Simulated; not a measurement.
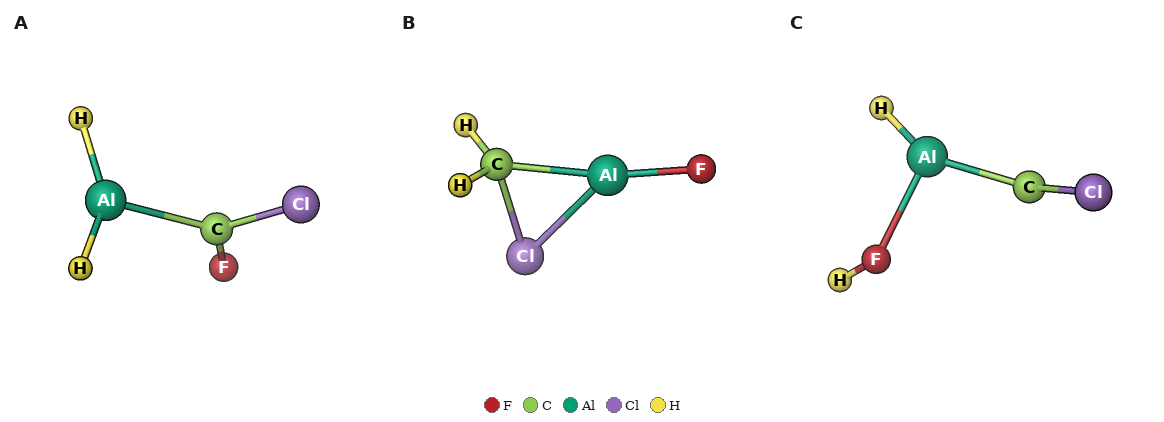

3 stationary structures of one formula. Charge +1, singlet. Geometries: PBE0-D4/def2-TZVP. Electronic energies: RHF-CCSD(T) (frozen core)/def2-TZVPP, without zero-point energy. No frequency run is at hand to confirm each as a minimum.

> Which is lowest in energy, and by how much?

B is lowest (Cs); A lies 3.803 eV above it (Cs), C lies 4.801 eV above it (C1).

Run times: 3 timed runs behind this (CCSD(T)/def2-TZVPP; inputs of 6 atoms) took 20 to 27 s of wall time each, on 2 threads of Intel Xeon Platinum 8488C. The hosts were shared, so the times are rough. The program was a development build.
